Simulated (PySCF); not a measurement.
```yaml
atoms:
  - { symbol: Bi, position_ang: [0.0000, 0.0000, -0.1076] }
  - { symbol: B, position_ang: [0.0000, 0.0000, 2.0424] }
```

Core potentials replace the inner electrons of Bi.

All numbers below come from PBE0/cc-pVDZ(-PP), non-relativistic Hamiltonian with scalar-relativistic core potentials where named, at a bond length of 2.150 Å (PySCF).

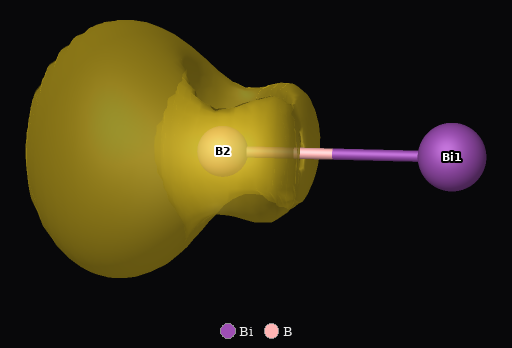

BiB (triplet). Isosurface of the ELF at 0.8 (yellow), seen from one side. Only the valence region is drawn (cores and ρ < 0.01 e/Å³ removed).

> What do the ELF domains correspond to?

At this value the surface marks out one lobe on B, pointing away from the bonds (non-bonding electrons).

Values along some short contacts:
Bi–B (2.15 Å): the ELF peaks at about 0.80 in the valence shell of B, 0.7 Å from its nucleus, and drops to about 0.25 between the two atoms.
